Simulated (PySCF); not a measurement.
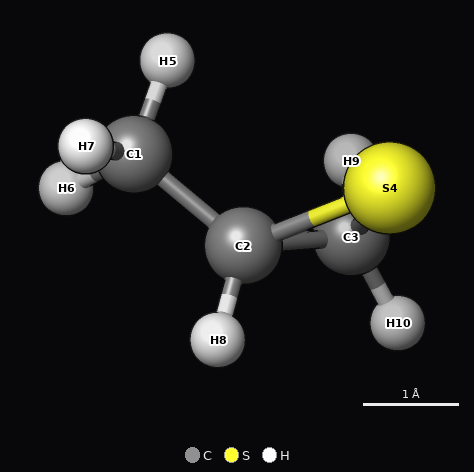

Figure 1. The input geometry (ball-and-stick view, seen at a tilt; atoms are numbered from 1 in the order of the input).

**Spin–spin coupling calculation of C₃H₆S**

- system: C₃H₆S (propylene sulfide)
- method: LC-wPBE/6-31++G** indirect spin-spin coupling, non-relativistic, gas phase (PySCF 2.14.0)

The geometry comes from this level: GFN2-xTB. It belongs to a series of runs on one base structure; here: LC-wPBE/6-31++G**; guess atom; damp 0.1. Figures and captions count atoms from 1; the log counts them from 0 in places.

Log
```
damping 0.10 in the first 6 cycles
final grid: 77608 points
cycle   1  E = -515.8028876411  dE =  1.457e+00  |g| = 6.091e-01  |ddm| = 4.252e+00
cycle   2  E = -515.8678233303  dE = -6.494e-02  |g| = 3.501e-01  |ddm| = 1.352e+00
cycle   3  E = -515.8852522255  dE = -1.743e-02  |g| = 2.459e-01  |ddm| = 1.221e+00
cycle   4  E = -515.8926335143  dE = -7.381e-03  |g| = 1.755e-01  |ddm| = 8.268e-01
cycle   5  E = -515.8962834933  dE = -3.650e-03  |g| = 1.312e-01  |ddm| = 6.147e-01
cycle   6  E = -515.8968240607  dE = -5.406e-04  |g| = 1.221e-01  |ddm| = 4.972e-01
cycle   7  E = -515.8972468621  dE = -4.228e-04  |g| = 1.160e-01  |ddm| = 4.650e-01
cycle   8  E = -515.9006932550  dE = -3.446e-03  |g| = 1.562e-03  |ddm| = 2.221e-01
cycle   9  E = -515.9006938682  dE = -6.132e-07  |g| = 4.467e-04  |ddm| = 3.584e-03
cycle  10  E = -515.9006939343  dE = -6.608e-08  |g| = 6.668e-05  |ddm| = 3.320e-03
cycle  11  E = -515.9006939371  dE = -2.792e-09  |g| = 2.852e-05  |ddm| = 9.251e-04
cycle  12  E = -515.9006939376  dE = -5.119e-10  |g| = 9.044e-06  |ddm| = 3.700e-04
converged SCF energy = -515.9006939376

Indirect spin-spin couplings (Hz)
  i      j    bonds     total        FC       PSO       DSO        SD
  0 C    1 C    1     54.715    54.968    -0.477     0.224         -
  0 C    2 C    2     -0.389    -0.238    -0.136    -0.015         -
  0 C    3 S    2      0.989     1.081    -0.083    -0.009         -
  0 C    4 H    1    140.246   138.678     0.865     0.703         -
  0 C    5 H    1    132.823   131.162     1.010     0.651         -
  0 C    6 H    1    138.859   137.277     0.927     0.655         -
  0 C    7 H    2      0.766     0.782     0.220    -0.236         -
  0 C    8 H    3      2.960     2.921     0.004     0.035         -
  0 C    9 H    3      1.257     1.425     0.272    -0.439         -
  1 C    2 C    1     37.343    38.988    -1.897     0.252         -
  1 C    3 S    1     -8.355    -9.563     1.173     0.036         -
  1 C    4 H    2     -6.545    -6.598     0.118    -0.066         -
  1 C    5 H    2     -3.214    -3.360     0.211    -0.065         -
  1 C    6 H    2     -6.326    -6.328     0.070    -0.069         -
  1 C    7 H    1    169.369   168.135     0.164     1.070         -
  1 C    8 H    2     -2.068    -1.898     0.044    -0.214         -
  1 C    9 H    2     -2.077    -1.896     0.057    -0.238         -
  2 C    3 S    1     -8.895   -10.689     1.764     0.030         -
  2 C    4 H    3      2.714     2.664    -0.014     0.065         -
  2 C    5 H    3      0.744     0.771     0.103    -0.129         -
  2 C    6 H    3      8.691     8.862     0.287    -0.458         -
  2 C    7 H    2     -1.277    -1.088     0.044    -0.233         -
  2 C    8 H    1    169.357   168.230     0.226     0.901         -
  2 C    9 H    1    168.427   167.312     0.244     0.871         -
  3 S    4 H    3      0.818     0.743     0.075    -0.000         -
  3 S    5 H    3      2.117     2.361    -0.114    -0.130         -
  3 S    6 H    3     -0.052     0.007    -0.017    -0.042         -
  3 S    7 H    2      1.125     0.910     0.291    -0.076         -
  3 S    8 H    2      1.246     0.885     0.447    -0.086         -
  3 S    9 H    2      1.180     0.772     0.498    -0.090         -
  4 H    5 H    2    -16.697   -16.213     2.115    -2.599         -
  4 H    6 H    2    -16.860   -16.414     2.097    -2.543         -
  4 H    7 H    3      9.998    10.871     1.980    -2.854         -
  4 H    8 H    4      0.281    -0.310    -0.835     1.427         -
  4 H    9 H    4     -0.841    -0.282     1.156    -1.715         -
  5 H    6 H    2    -16.827   -16.345     2.212    -2.694         -
  5 H    7 H    3      2.296     2.368     0.571    -0.642         -
  5 H    8 H    4     -0.408    -0.397     0.165    -0.176         -
  5 H    9 H    4     -0.780    -0.434     0.746    -1.092         -
  6 H    7 H    3      2.995     2.991     0.470    -0.466         -
  6 H    8 H    4     -0.883    -0.384     1.117    -1.616         -
  6 H    9 H    4      0.348     0.978     1.273    -1.903         -
  7 H    8 H    3      3.258     4.195     1.852    -2.789         -
  7 H    9 H    3      5.940     5.850     0.253    -0.162         -
  8 H    9 H    2     -6.770    -6.278     2.340    -2.832         -
```

This output came from the following input.

The input
```
{"job": {"kind": "j", "xc": "LC-wPBE", "basis": "6-31++G**", "scf": {"guess": "atom", "damp": 0.1}}, "charge": 0, "multiplicity": 1}
C     -1.254828    -0.091113    -0.014017
C      0.175631    -0.289437    -0.430116
C      1.264073     0.447687     0.253297
S      1.225829    -1.313861     0.631067
H     -1.322168     0.053789     1.061792
H     -1.665986     0.785337    -0.514499
H     -1.853617    -0.957953    -0.285284
H      0.314096    -0.498402    -1.486374
H      1.004046     1.094344     1.081174
H      2.121806     0.774264    -0.319569
```

The first line tells a small driver script what to run in PySCF; the rest is the geometry in Å.

Run as:
```bash
OMP_NUM_THREADS=1 python <driver script> task.json out
```

Results in brief

- outcome: converged
- total energy: −515.900694 hartree
- HOMO: −9.20 eV
- LUMO: 1.04 eV
- dipole moment: 2.23 D
- hardware: 1 CPU thread, shared host
- wall time: 17 s
- peak memory: 0.53 GiB

Remarks

Settings chosen away from the usual ones: LC-wPBE/6-31++G**; guess atom; damp 0.1.

Hardware: one thread of Arm Neoverse N1. The machine was shared with other jobs.
